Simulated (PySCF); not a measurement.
# C2H4O2 (SMILES C=C(O)O) at HF/aug-cc-pVDZ

What is the vertical ionisation energy of C2H4O2 at HF/aug-cc-pVDZ? 

The calculation is run with PySCF 2.14.0.

2 further runs of the same task are left out: 2 set aside as unsound or not needed.

## Step 1: The molecule

C2H4O2 has 8 atoms, charge 0, and is taken as a singlet. As SMILES, `C=C(O)O`. The coordinates come from a PBE0-D4/def2-TZVP relaxation. This is one conformer, not always the lowest.

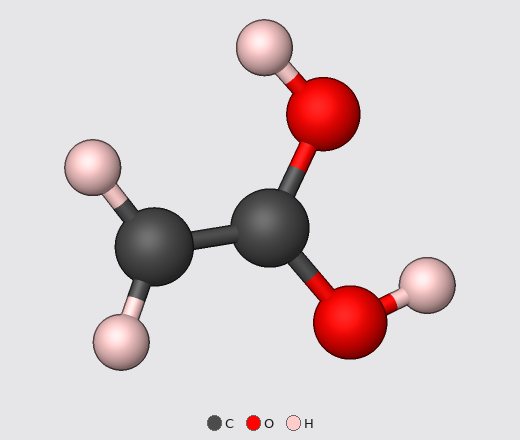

The structure, seen from a chosen angle (carbon dark grey, oxygen red, hydrogen pink).

## Step 2: A single-point energy at HF/aug-cc-pVDZ

Input file geometry.xyz:

```xyz
8
C2H4O2
C     -0.861900     0.309200    -0.656600
C      0.226400     0.062700     0.067600
O      1.269600     0.899800     0.139400
O      0.450100    -1.036800     0.824600
H     -0.934000     1.223000    -1.225100
H     -1.679700    -0.396100    -0.683800
H      1.929700     0.505200     0.718800
H     -0.308000    -1.624300     0.759300
```

Input file job.py:

```python
from pyscf import gto

mol = gto.Mole()
mol.atom = 'geometry.xyz'
mol.basis = 'aug-cc-pvdz'
mol.max_memory = 1860
mol.charge = 0
mol.verbose = 3
mol.build()

calc0 = mol.RHF()
calc0.conv_tol = 1e-10
calc0.kernel()
if not calc0.converged:
    calc0 = calc0.newton().run(calc0.mo_coeff, calc0.mo_occ)

etot = calc0.e_tot
print('Final energy', etot)
```

On the command line:

```
$ OMP_NUM_THREADS=1 python job.py
```

Log:

```text
converged SCF energy = -227.803736579615
Final energy -227.80373657961468
```

Wall time 3.9 s (1 thread of Arm Neoverse V2, shared host); peak memory 0.37 GiB.

## Step 3: The doublet cation

Input file job.py:

```python
from pyscf import gto

mol = gto.M(
    atom=[
    ('C', (-0.861900, 0.309200, -0.656600)),
    ('C', (0.226400, 0.062700, 0.067600)),
    ('O', (1.269600, 0.899800, 0.139400)),
    ('O', (0.450100, -1.036800, 0.824600)),
    ('H', (-0.934000, 1.223000, -1.225100)),
    ('H', (-1.679700, -0.396100, -0.683800)),
    ('H', (1.929700, 0.505200, 0.718800)),
    ('H', (-0.308000, -1.624300, 0.759300)),
],
    spin=1,
    verbose=3,
    max_memory=1860,
    basis='aug-cc-pvdz',
    charge=1,
)

mf = mol.UHF()
mf.conv_tol = 1e-10
mf.kernel()
if not mf.converged:
    mf = mf.newton().run(mf.mo_coeff, mf.mo_occ)

e_final = mf.e_tot
print('E = %.10f Eh' % e_final)
```

On the command line:

```
$ OMP_NUM_THREADS=1 python job.py
```

Log:

```text
converged SCF energy = -227.521261162997  <S^2> = 0.76015876  2S+1 = 2.0101331
E = -227.5212611630 Eh
```

Run time: 6.9 s. Hardware: 1 thread of Arm Neoverse V2, shared host; peak memory 0.38 GiB.

## Step 4: Results

At HF/aug-cc-pVDZ:

```
                                          quantity          value
                      singlet C2H4O2: total energy  -227.80374 Eh
                     singlet C2H4O2: dipole moment         1.82 D
                       singlet C2H4O2: HOMO energy       -9.09 eV
                       singlet C2H4O2: LUMO energy        0.87 eV
                     singlet C2H4O2: HOMO–LUMO gap        9.96 eV
                      doublet cation: total energy  -227.52126 Eh
doublet cation: HOMO energy (highest over α and β)      -18.71 eV
 doublet cation: LUMO energy (lowest over α and β)       -6.49 eV
                              doublet cation: ⟨S²⟩          0.760
vertical ionisation energy (to the doublet cation)       7.687 eV
```

In words: The vertical ionisation energy comes to 7.69 eV (742 kJ/mol). The negative HOMO energy of the first species, 9.09 eV, lies 1.40 eV above that difference. Mulliken charges (doublet cation) run from -0.60 on O4 to +1.35 on C2; in a basis this large or diffuse they mean little.
